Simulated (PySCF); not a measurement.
```
atom    x (Å)    y (Å)    z (Å)
   O   2.0729   1.3986   0.5642
   B   2.1990   0.5847  -0.5335
   O   0.4010  -0.2184  -0.6673
   C  -0.5915   0.8074  -0.6784
   C  -1.8113   0.2646   0.0870
   C  -1.4255  -1.1864   0.3893
   C   0.0974  -1.0993   0.3999
   H   2.3004   0.9827   1.3949
   H   2.1463   1.1497  -1.5642
   H   2.8000  -0.4341  -0.4541
   H  -0.8071   1.0228  -1.7268
   H  -0.1825   1.7060  -0.2061
   H  -1.9575   0.8210   1.0124
   H  -2.7232   0.3329  -0.5019
   H  -1.7518  -1.8458  -0.4152
   H  -1.8308  -1.5482   1.3312
   H   0.4524  -0.6869   1.3545
   H   0.6029  -2.0448   0.2024
```

Geometry: GFN2-xTB; at this geometry the atoms fall into two loosely joined parts.

Computed with PBE0/pcSseg-1, SCF density, gas phase, non-relativistic in PySCF 2.14.0.

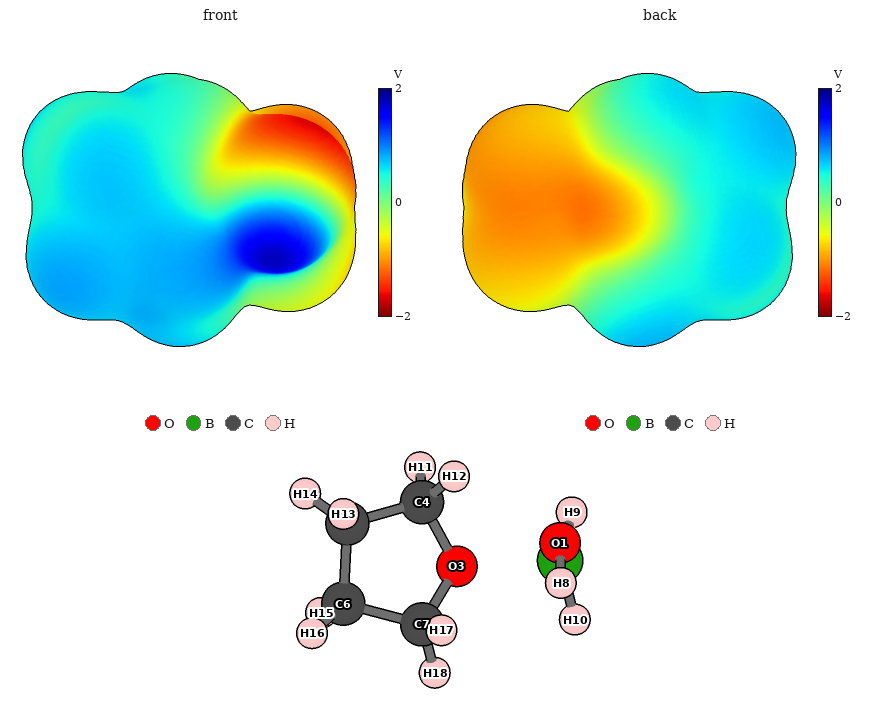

C₄H₁₁BO₂. The electrostatic potential painted on the density surface at 0.001 e/bohr³, seen from the front and from behind; the colour scale runs from red (negative) to blue (positive). The bare structure is drawn below in the same view.

Which sites attract a positive test charge, and which a negative one?

A positive charge is drawn to the negative regions and a negative charge to the positive ones. The most negative region (about −1.6 V) lies over O1, the most positive (about +1.7 V) over H8. O1 is a likely acceptor of a hydrogen bond.

What dipole moment does the calculation give?

Its dipole moment is 4.18 D.

Run time: a run of the PBE0/pcSseg-1 NMR shielding calculation behind this (18 atoms in its input) needed 86 s of wall time on one thread of Intel Xeon at 2.5 GHz, with a peak memory of 0.88 GiB. The host was shared with other jobs.
